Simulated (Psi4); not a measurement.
## Interaction calculation, with input and output: Si₂H₂F₂ (part 1 of 2)

System: Si₂H₂F₂.
Method: SAPT0-D3BJ/jun-cc-pVTZ, RHF (Psi4 1.11).

The geometry comes from this level: GFN2-xTB.

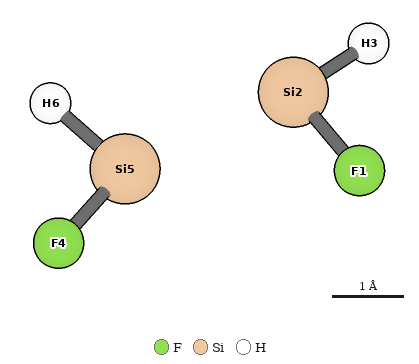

The structure (ball-and-stick view, seen at a tilt; atoms are numbered from 1 in the order of the input). Bond lengths as drawn: F–Si 1.63 Å and H–Si 1.47 Å.

### Input file (f2h2si2.inp)
```
memory 1600 mb

molecule mol {
  0 1
  F     -1.176300     0.939330     1.658370
  Si     0.183000     0.772360     0.779870
  H      1.082520     0.475020     1.901670
  --
  0 1
  F     -1.237380    -1.009750    -2.571740
  Si     0.022270    -1.208070    -1.562270
  H      1.077010    -1.166700    -2.583150
  symmetry c1
  no_reorient
  no_com
}

set basis jun-cc-pVTZ
set scf_type df
set freeze_core true

energy('sapt0-d3bj')
```

Run on 1 thread of AMD EPYC (Zen 3), 192 GiB of memory available, shared host.

Run as:
```bash
psi4 f2h2si2.inp f2h2si2.out -n 1
```

### Output
```
Psi4 1.11 release

   => Loading Basis Set <=

    Name: JUN-CC-PVTZ
    Role: ORBITAL
    Keyword: BASIS

   => Loading Basis Set <=

    Name: JUN-CC-PVTZ
    Role: ORBITAL
    Keyword: BASIS

  //>>>>>>>>>>>>>>>>>>>>>>>>>>>>>>>>>>>//
  //              Dimer HF             //
  //<<<<<<<<<<<<<<<<<<<<<<<<<<<<<<<<<<<//

   => Loading Basis Set <=

    Name: JUN-CC-PVTZ
    Role: ORBITAL
    Keyword: BASIS

         ---------------------------------------------------------
                                   SCF
                              RHF Reference
                        1 Threads,   1525 MiB Core
         ---------------------------------------------------------

  ==> Geometry <==

    Molecular point group: c1
    Full point group: C1

    Geometry (in Angstrom), charge = 0, multiplicity = 1:

       Center              X                  Y                   Z               Mass
    ------------   -----------------  -----------------  -----------------  -----------------
         F           -1.176300000000     0.939330000000     1.658370000000    18.998403162730
         SI           0.183000000000     0.772360000000     0.779870000000    27.976926534650
         H            1.082520000000     0.475020000000     1.901670000000     1.007825032230
         F           -1.237380000000    -1.009750000000    -2.571740000000    18.998403162730
         SI           0.022270000000    -1.208070000000    -1.562270000000    27.976926534650
         H            1.077010000000    -1.166700000000    -2.583150000000     1.007825032230

  Running in c1 symmetry.

  Rotational constants: A =      0.26185  B =      0.04562  C =      0.04003 [cm^-1]
  Rotational constants: A =   7850.14496  B =   1367.73484  C =   1200.08188 [MHz]
  Nuclear repulsion =  177.690803978324169

  Charge       = 0
  Multiplicity = 1
  Electrons    = 48
  Nalpha       = 24
  Nbeta        = 24

  ==> Algorithm <==

  SCF Algorithm Type is DF.
  DIIS enabled.
  MOM disabled.
  Fractional occupation disabled.
  Guess Type is SAD.
  Energy threshold   = 1.00e-08
  Density threshold  = 1.00e-08
  Integral threshold = 1.00e-12

  ==> Primary Basis <==

  Basis Set: JUN-CC-PVTZ
    Blend: JUN-CC-PVTZ
    Number of shells: 68
    Number of basis functions: 192
    Number of Cartesian functions: 218
    Spherical Harmonics?: true
    Max angular momentum: 3

   => Loading Basis Set <=

    Name: (JUN-CC-PVTZ AUX)
    Role: JKFIT
    Keyword: DF_BASIS_SCF

  ==> Integral Setup <==

  DFHelper Memory: AOs need 0.143 GiB; user supplied 1.118 GiB.
  SCF_SUBTYPE=INCORE selected. In-core MEM_DF algorithm will be used.
  Using in-core AOs.

  ==> MemDFJK: Density-Fitted J/K Matrices <==

    J tasked:                   Yes
    K tasked:                   Yes
    wK tasked:                   No
    Memory [MiB]:              1144
    Algorithm:                 Core
    Schwarz Cutoff:           1E-12
    Mask sparsity (%):       7.5955
    Fitting Condition:        1E-10

   => Auxiliary Basis Set <=

  Basis Set: (JUN-CC-PVTZ AUX)
    Blend: JUN-CC-PVTZ-JKFIT
    Number of shells: 160
    Number of basis functions: 524
    Number of Cartesian functions: 632
    Spherical Harmonics?: true
    Max angular momentum: 4

  Minimum eigenvalue in the overlap matrix is 6.6522791339E-04.
  Reciprocal condition number of the overlap matrix is 1.0278258886E-04.
    Using symmetric orthogonalization.

  ==> Pre-Iterations <==

  SCF Guess: Superposition of Atomic Densities via on-the-fly atomic UHF (no occupation information).

   -------------------------
    Irrep   Nso     Nmo
   -------------------------
     A        192     192
   -------------------------
    Total     192     192
   -------------------------

  ==> Iterations <==

                           Total Energy        Delta E     RMS |[F,P]|

   @DF-RHF iter SAD:  -776.61591822043624   -7.76616e+02   0.00000e+00
   @DF-RHF iter   1:  -777.90979595389194   -1.29388e+00   2.43342e-03 ADIIS/DIIS
   @DF-RHF iter   2:  -777.97761250624296   -6.78166e-02   1.75732e-03 ADIIS/DIIS
   @DF-RHF iter   3:  -778.01125012207797   -3.36376e-02   2.05063e-04 ADIIS/DIIS
   @DF-RHF iter   4:  -778.01521831286243   -3.96819e-03   7.70265e-05 DIIS
   @DF-RHF iter   5:  -778.01603157361023   -8.13261e-04   2.89193e-05 DIIS
   @DF-RHF iter   6:  -778.01616200514070   -1.30432e-04   6.92654e-06 DIIS
   @DF-RHF iter   7:  -778.01616742409783   -5.41896e-06   1.75472e-06 DIIS
   @DF-RHF iter   8:  -778.01616778301945   -3.58922e-07   6.52921e-07 DIIS
   @DF-RHF iter   9:  -778.01616782696829   -4.39488e-08   2.98421e-07 DIIS
   @DF-RHF iter  10:  -778.01616783361783   -6.64954e-09   1.07034e-07 DIIS
   @DF-RHF iter  11:  -778.01616783457052   -9.52696e-10   2.61442e-08 DIIS
   @DF-RHF iter  12:  -778.01616783463510   -6.45741e-11   7.06723e-09 DIIS
  Energy and wave function converged.

  ==> Post-Iterations <==

    Orbital Energies [Eh]
    ---------------------

    Doubly Occupied:

       1A    -68.846741     2A    -68.846115     3A    -26.294643
       4A    -26.294443     5A     -6.188269     6A     -6.187665
       7A     -4.291368     8A     -4.290892     9A     -4.290758
      10A     -4.290294    11A     -4.289355    12A     -4.288751
      13A     -1.588590    14A     -1.588510    15A     -0.767448
      16A     -0.759663    17A     -0.675136    18A     -0.674230
      19A     -0.660109    20A     -0.659196    21A     -0.598244
      22A     -0.576503    23A     -0.414688    24A     -0.311381

    Virtual:

      25A     -0.006652    26A      0.033014    27A      0.037411
      28A      0.051692    29A      0.059829    30A      0.069393
      31A      0.081592    32A      0.083119    33A      0.093869
      34A      0.108573    35A      0.130339    36A      0.133494
      37A      0.147170    38A      0.157619    39A      0.180332
      40A      0.188541    41A      0.199300    42A      0.200546
      43A      0.222240    44A      0.222439    45A      0.244497
      46A      0.254498    47A      0.276334    48A      0.289086
      49A      0.291693    50A      0.294120    51A      0.296095
      52A      0.299918    53A      0.324056    54A      0.339970
      55A      0.396274    56A      0.404914    57A      0.412080
      58A      0.448093    59A      0.448896    60A      0.464336
      61A      0.476011    62A      0.495356    63A      0.498721
      64A      0.502720    65A      0.521693    66A      0.538929
      67A      0.551571    68A      0.571786    69A      0.575899
      70A      0.578681    71A      0.595876    72A      0.698619
      73A      0.730318    74A      0.760557    75A      0.793032
      76A      0.805852    77A      0.867270    78A      0.888477
      79A      0.939285    80A      0.942511    81A      0.990923
      82A      1.030268    83A      1.030847    84A      1.067328
      85A      1.087044    86A      1.096614    87A      1.104134
      88A      1.106984    89A      1.145263    90A      1.148405
      91A      1.198262    92A      1.217807    93A      1.233014
      94A      1.248423    95A      1.255601    96A      1.272992
      97A      1.292198    98A      1.305433    99A      1.315201
     100A      1.322580   101A      1.358571   102A      1.361342
     103A      1.370866   104A      1.380829   105A      1.422367
     106A      1.434329   107A      1.439141   108A      1.451237
     109A      1.489270   110A      1.555221   111A      1.566415
     112A      1.590202   113A      1.632574   114A      1.681701
     115A      1.685452   116A      1.694261   117A      1.706775
     118A      1.729990   119A      1.766443   120A      1.848004
     121A      1.850869   122A      1.871376   123A      2.409720
     124A      2.429408   125A      2.638381   126A      2.653888
     127A      2.741719   128A      2.753903   129A      2.814990
     130A      2.867267   131A      2.899758   132A      2.901457
     133A      2.920903   134A      2.927414   135A      2.969588
     136A      2.986726   137A      2.997653   138A      3.005118
     139A      3.129147   140A      3.137651   141A      3.294290
     142A      3.351479   143A      3.583659   144A      3.595191
     145A      3.641380   146A      3.643066   147A      3.842018
     148A      3.857828   149A      3.916706   150A      3.920396
     151A      4.205602   152A      4.225286   153A      4.264199
     154A      4.271225   155A      4.340060   156A      4.353747
     157A      4.470069   158A      4.501966   159A      5.191311
     160A      5.242086   161A      5.335386   162A      5.346318
     163A      5.366108   164A      5.409021   165A      5.725311
     166A      5.736765   167A      7.392290   168A      7.392379
     169A      7.392689   170A      7.393397   171A      7.406567
     172A      7.410829   173A      7.425028   174A      7.425775
     175A      7.539032   176A      7.540145   177A      7.562844
     178A      7.563160   179A      7.660573   180A      7.672658
     181A      9.332862   182A      9.339283   183A      9.340938
     184A      9.351671   185A      9.397288   186A      9.409134
     187A      9.436274   188A      9.438744   189A      9.557121
     190A      9.558648   191A     12.859803   192A     12.881247

    Final Occupation by Irrep:
              A
    DOCC [    24 ]
    NA   [    24 ]
    NB   [    24 ]

  @DF-RHF Final Energy:  -778.01616783463510

   => Energetics <=

    Nuclear Repulsion Energy =            177.6908039783241691
    One-Electron Energy =               -1436.0679484236270582
    Two-Electron Energy =                 480.3609766106678194
    Total Energy =                       -778.0161678346350982

Computation Completed

Properties will be evaluated at   0.000000,   0.000000,   0.000000 [a0]

Properties computed using the SCF density matrix

 Multipole Moments:

 ------------------------------------------------------------------------------------
     Multipole            Electronic (a.u.)      Nuclear  (a.u.)        Total (a.u.)
 ------------------------------------------------------------------------------------

 L = 1.  Multiply by 2.5417464519 to convert [e a0] to [Debye]
 Dipole X            :         32.4697872          -31.5391700            0.9306172
 Dipole Y            :         13.9092798          -14.0319724           -0.1226926
 Dipole Z            :         37.5723553          -37.5212870            0.0510683
 Magnitude           :                                                    0.9400585

 ------------------------------------------------------------------------------------

	total time  =          4 seconds =       0.07 minutes

  //>>>>>>>>>>>>>>>>>>>>>>>>>>>>>>>>>>>//
  //            Monomer A HF           //
  //<<<<<<<<<<<<<<<<<<<<<<<<<<<<<<<<<<<//

  ==> Geometry <==

    Molecular point group: c1
    Full point group: C1

    Geometry (in Angstrom), charge = 0, multiplicity = 1:

       Center              X                  Y                   Z               Mass
    ------------   -----------------  -----------------  -----------------  -----------------
         F           -1.176300000000     0.939330000000     1.658370000000    18.998403162730
         SI           0.183000000000     0.772360000000     0.779870000000    27.976926534650
         H            1.082520000000     0.475020000000     1.901670000000     1.007825032230
      Gh(F)          -1.237380000000    -1.009750000000    -2.571740000000    18.998403162730
      Gh(SI)          0.022270000000    -1.208070000000    -1.562270000000    27.976926534650
      Gh(H)           1.077010000000    -1.166700000000    -2.583150000000     1.007825032230

  Running in c1 symmetry.

  Rotational constants: A =      0.26185  B =      0.04562  C =      0.04003 [cm^-1]
  Rotational constants: A =   7850.14496  B =   1367.73484  C =   1200.08188 [MHz]
  Nuclear repulsion =   48.078924379747065

  Charge       = 0
  Multiplicity = 1
  Electrons    = 24
  Nalpha       = 12
  Nbeta        = 12

  ==> Iterations <==

                           Total Energy        Delta E     RMS |[F,P]|

   @DF-RHF iter SAD:  -388.23389455771837   -3.88234e+02   0.00000e+00
   @DF-RHF iter   1:  -388.96796525406552   -7.34071e-01   1.70150e-03 ADIIS/DIIS
   @DF-RHF iter   2:  -388.99109038496056   -2.31251e-02   1.21964e-03 ADIIS/DIIS
   @DF-RHF iter   3:  -389.00534383339891   -1.42534e-02   8.79757e-05 DIIS
   @DF-RHF iter   4:  -389.00561316048066   -2.69327e-04   1.89023e-05 DIIS
   @DF-RHF iter   5:  -389.00563208934324   -1.89289e-05   4.34499e-06 DIIS
   @DF-RHF iter   6:  -389.00563314253219   -1.05319e-06   8.29846e-07 DIIS
   @DF-RHF iter   7:  -389.00563318187261   -3.93404e-08   2.05401e-07 DIIS
   @DF-RHF iter   8:  -389.00563318393523   -2.06262e-09   5.49437e-08 DIIS
   @DF-RHF iter   9:  -389.00563318408695   -1.51715e-10   1.17359e-08 DIIS
   @DF-RHF iter  10:  -389.00563318409695   -1.00044e-11   3.06642e-09 DIIS
  Energy and wave function converged.

  ==> Post-Iterations <==

    Final Occupation by Irrep:
              A
    DOCC [    12 ]
    NA   [    12 ]
    NB   [    12 ]

  @DF-RHF Final Energy:  -389.00563318409695

   => Energetics <=

    Nuclear Repulsion Energy =             48.0789243797470647
    One-Electron Energy =                -636.6828378008315212
    Two-Electron Energy =                 199.5982802369875913
    Total Energy =                       -389.0056331840968937

Computation Completed

Properties will be evaluated at   0.000000,   0.000000,   0.000000 [a0]

Properties computed using the SCF density matrix

 Multipole Moments:

 ------------------------------------------------------------------------------------
     Multipole            Electronic (a.u.)      Nuclear  (a.u.)        Total (a.u.)
 ------------------------------------------------------------------------------------

 L = 1.  Multiply by 2.5417464519 to convert [e a0] to [Debye]
 Dipole X            :         13.6188662          -13.1188189            0.5000473
 Dipole Y            :        -37.3962659           37.3070299           -0.0892360
 Dipole Z            :        -52.4922294           52.4307915           -0.0614379
 Magnitude           :                                                    0.5116493
```

The Psi4 run behind this (6 atoms in its input) took 23 s on one thread of AMD EPYC 7R43 (Zen 3). The machine was shared with other jobs, which can slow a run.
